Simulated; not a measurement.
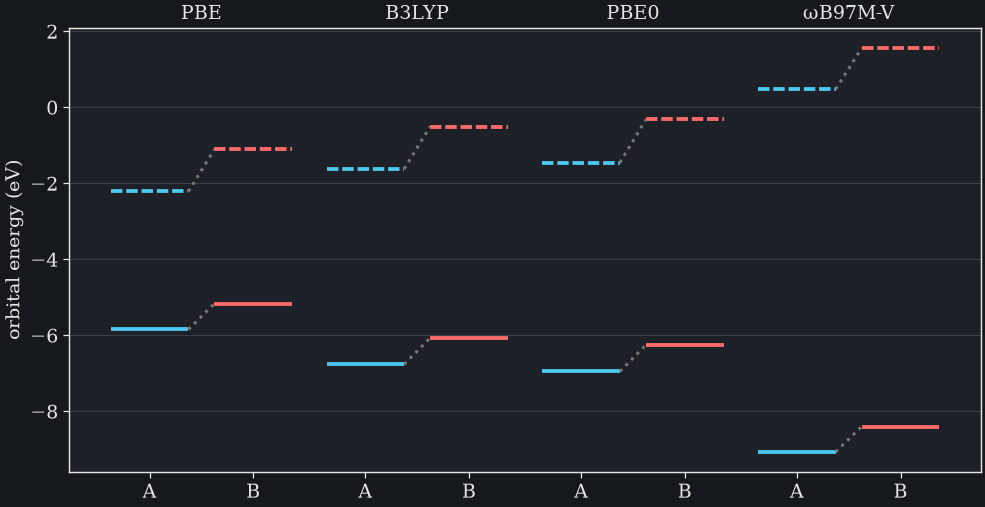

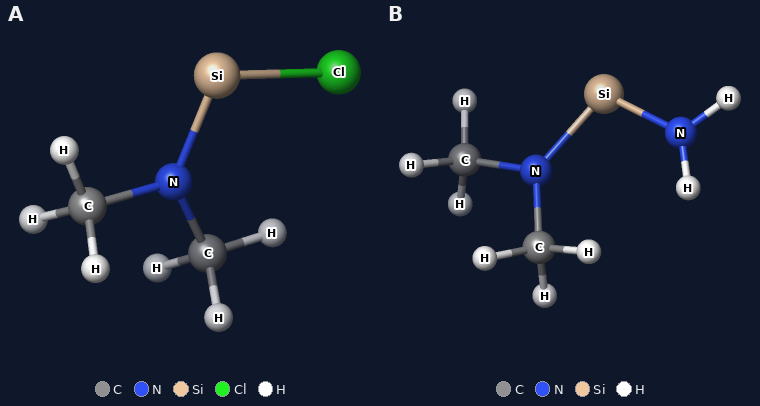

One change: A, C₂H₆ClNSi (SMILES CN(C)[Si]Cl), becomes B, C₂H₈N₂Si (SMILES CN(C)[Si]N). Cl on Si is replaced by NH₂. HOMO (solid) and LUMO (dashed) computed in def2-TZVPP at PBE0-D4/def2-TZVP geometries, both minima by their frequencies, gas phase. Empty levels above zero depend strongly on the basis.

What does the change do to HOMO and LUMO?

PBE: the HOMO rises by 0.68 eV, the LUMO rises by 1.11 eV, and the separation goes from 3.63 to 4.06 eV. B3LYP: the HOMO rises by 0.69 eV, the LUMO rises by 1.11 eV, and the separation goes from 5.14 to 5.57 eV. PBE0: the HOMO rises by 0.70 eV, the LUMO rises by 1.13 eV, and the separation goes from 5.50 to 5.93 eV. ωB97M-V: the HOMO rises by 0.67 eV, the LUMO rises by 1.08 eV, and the separation goes from 9.55 to 9.96 eV.

Do the functionals agree on the effect?

They agree on the direction for both levels; the HOMO shift lies between 0.67 and 0.70 eV and the LUMO shift between 1.08 and 1.13 eV, while the separations themselves differ by up to 5.9 eV between functionals.

Known limits of this run: one conformer of each flexible molecule.
